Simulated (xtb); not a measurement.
**GFN2-xTB (hess scc accuracy 1) run of C2H6Cl2O2Sn (SMILES C[O][Sn]([Cl])([Cl])[O]C)**

Aim: the harmonic vibrations of C2H6Cl2O2Sn. 

The calculation is run with xtb 6.7.1.

5 further runs of the same task are left out: 5 set aside as unsound or not needed.

### 1 The molecule

C2H6Cl2O2Sn: 13 atoms, total charge 0, spin state singlet. As SMILES, `C[O][Sn]([Cl])([Cl])[O]C`. Geometry: optimised at GFN2-xTB. This is one conformer, not always the lowest.

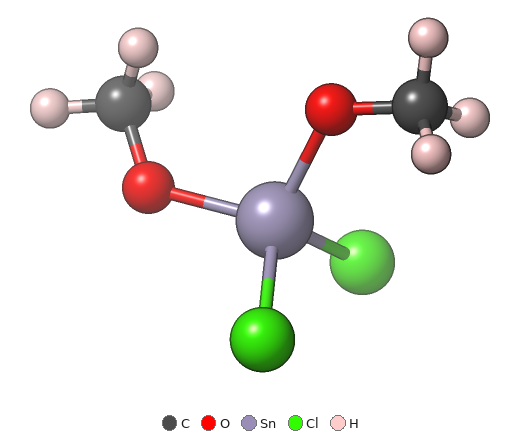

Viewed from a chosen angle; carbon dark grey, oxygen red, tin purple, chlorine green, hydrogen pink.

### 2 The harmonic vibrations at GFN2-xTB (hess scc accuracy 1)

Input file detailed.inp:

```
$chrg 0
$spin 0
$hess
   sccacc=1
$end
```

Input file coord:

```
$coord
     -3.997054212502      2.582726489049      0.716999886206  c
     -1.735978007126      1.257537146893      1.031053470857  o
      0.884297340019      0.754510949779     -1.761016878278  sn
     -1.032773121630     -1.216945829737     -5.180703067923  cl
      2.650340889788      4.514404533641     -3.026320799543  cl
      3.704864759113     -1.383374009532     -0.351715826315  o
      3.367756515741     -3.426564792739      1.298525306537  c
     -4.951403699961      2.462728880135      2.545064247385  h
     -5.215190569697      1.735883520820     -0.718927406853  h
     -3.686987949974      4.573156118856      0.264920705411  h
      2.354050730708     -4.990483236218      0.409900493693  h
      5.283012840310     -4.049985441253      1.756991761632  h
      2.413407028282     -2.879526874182      3.043214951097  h
$end
```

Started as:

```console
$ xtb coord -I detailed.inp --gfn 2 --hess | tee run.log
```

Standard output:

```text
* xtb version 6.7.1
[...]
          :  # basis functions                  52          :
[...]
          :  # electrons                        44          :
[...]
          :  Hamiltonian                  GFN2-xTB          :
[...]
          :  net charge                          0          :
          :  unpaired electrons                  0          :
[...]
   *** convergence criteria satisfied after 18 iterations ***
[...]
         ::                     SUMMARY                     ::
         :::::::::::::::::::::::::::::::::::::::::::::::::::::
         :: total energy             -26.730275850080 Eh    ::
         :: gradient norm              0.000045492625 Eh/a0 ::
         :: HOMO-LUMO gap              2.454159978846 eV    ::
         ::.................................................::
         :: SCC energy               -26.850508231882 Eh    ::
         :: -> isotropic ES            0.025898789259 Eh    ::
         :: -> anisotropic ES         -0.001750805501 Eh    ::
         :: -> anisotropic XC          0.000872979746 Eh    ::
         :: -> dispersion             -0.010356927790 Eh    ::
         :: repulsion energy           0.120232381802 Eh    ::
         :: add. restraining           0.000000000000 Eh    ::
         :: total charge              -0.000000000000 e     ::
         :::::::::::::::::::::::::::::::::::::::::::::::::::::
[...]
        22        2.0000           -0.4356201             -11.8538 (HOMO)
        23                         -0.3454316              -9.3997 (LUMO)
[...]
     #   Z          covCN         q      C6AA      α(0)
     1   6 c        3.686     0.050    19.925     6.390
     2   8 o        1.612    -0.377    20.439     6.102
     3  50 sn       3.275     0.526   330.075    34.304
     4  17 cl       0.808    -0.117   102.689    15.502
     5  17 cl       0.809    -0.088   101.797    15.434
     6   8 o        1.616    -0.363    20.170     6.062
     7   6 c        3.692     0.049    19.931     6.388
     8   1 h        0.924     0.075     2.033     2.230
     9   1 h        0.924     0.038     2.479     2.462
    10   1 h        0.924     0.036     2.508     2.477
    11   1 h        0.924     0.044     2.397     2.421
    12   1 h        0.924     0.078     2.001     2.212
    13   1 h        0.924     0.051     2.303     2.373
[...]
molecular dipole:
                 x           y           z       tot (Debye)
 q only:       -0.436      -0.139       0.269
   full:       -0.577      -0.354       0.648       2.383
molecular quadrupole (traceless):
[...]
          | TOTAL ENERGY              -26.730275849996 Eh   |
          | TOTAL ENTHALPY            -26.636120222901 Eh   |
          | TOTAL FREE ENERGY         -26.690676408523 Eh   |
          | GRADIENT NORM               0.000045650161 Eh/α |
[...]
```

Standard error:

```text
normal termination of xtb
```

Wall time 0.68 s (1 thread of Intel Xeon at 2.60GHz (Ice Lake), shared host).

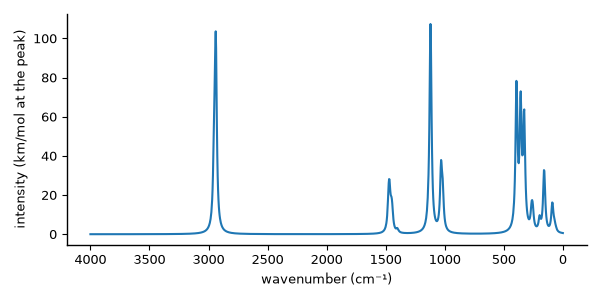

Harmonic infrared spectrum, unscaled, lines broadened by 10 cm⁻¹.

### 3 What came out

Level: GFN2-xTB (hess scc accuracy 1).

| quantity | value |
| --- | --- |
| total energy | -26.73028 Eh |
| dipole moment | 2.38 D |
| HOMO energy | -11.85 eV |
| LUMO energy | -9.40 eV |
| HOMO–LUMO gap | 2.45 eV |
| dispersion energy | -27.19 kJ/mol |
| mean polarisability (D4 model) | 104.4 bohr³ |
| lowest harmonic wavenumber | 27 cm⁻¹ |
| highest harmonic wavenumber | 2954 cm⁻¹ |
| zero-point energy | 211.9 kJ/mol |

All 33 modes are real, though the softest (27 cm⁻¹) is within numerical noise. Mulliken charges run from -0.38 on O2 to +0.53 on Sn3.
